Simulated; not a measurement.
# Run report: CuF (charge −1), single-point calculation

The run: single-point calculation of CuF, charge −1, multiplicity 2. Method and program: B3LYP/def2-TZVPP, UKS.

The geometry was optimised with B3LYP/def2-SVP.

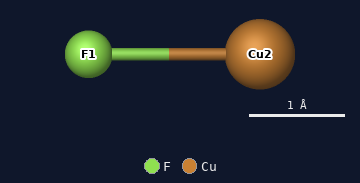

*The structure as given in the input (ball-and-stick view, seen on its broad side; atoms are numbered from 1 in the order of the input). Sticks mark near contacts.*

Bond lengths as drawn: Cu–F 1.81 Å.

The input
```yaml
basis:
  gaussian:
    orbitals: def2-TZVPP
crystal:
  periodic: [false, false, false]
  atoms:
    - symbol: F
      position_ang: [0.770570, -0.275944, 0.386901]
    - symbol: Cu
      position_ang: [-0.770570, 0.275944, -0.386901]
total_charge: -1
magnetization:
  spin_polarized: true
  initial_magnetization: 1
hamiltonian:
  xc: {name: B3LYP}
```

Machine: 1 thread of Arm Neoverse N1, 60 GiB of memory available, shared host.

Launched with:
```bash
dft run input.yaml --threads 1 --pin off --max-ram 3480MiB --events-out events.jsonl --progress --plain --runs-dir runs
```

Output
```
Functional definition: B3LYP
  name "B3LYP"
  parameter a0 = 0.2
  parameter ax = 0.72
  parameter ac = 0.81
  exchange = (1 - a0 - ax)*slater_x + ax*b88_x + a0*exact_x
  correlation = (1 - ac)*vwn_rpa_c + ac*lyp_c
729 factors; their error is unknown
mean field evaluation 1: about -47314.9891 eV, gradient 1.6e2 eV
mean field evaluation 2: about -47234.5130 eV, gradient 2.9e2 eV
mean field evaluation 4: about -47360.3325 eV, gradient 2.0e1 eV
mean field evaluation 8: about -47361.4399 eV, gradient 1.4e-1 eV
mean field evaluation 16: about -47361.4739 eV, gradient 4.7e-4 eV
mean field -47361.47391017 eV, -1740.5020634386 hartree, gradient 5.8e-6 eV, S^2 0.753626; 0 other end points of the search recorded, 0 dependent functions left out
reference -47361.47408426 eV, -1740.5020698365 hartree; 20, 19 occupied and 75, 76 virtual orbitals, 729 factors
Total energy: -47361.47408426 eV, -1740.5020698365 hartree
```

Key numbers

- outcome: converged
- total energy: −1740.502070 hartree
- basis functions: 95
- ⟨S²⟩: 0.754
- SCF solution under orbital rotations: stable
- wall time: 5.4 s
- peak memory: 0.18 GiB
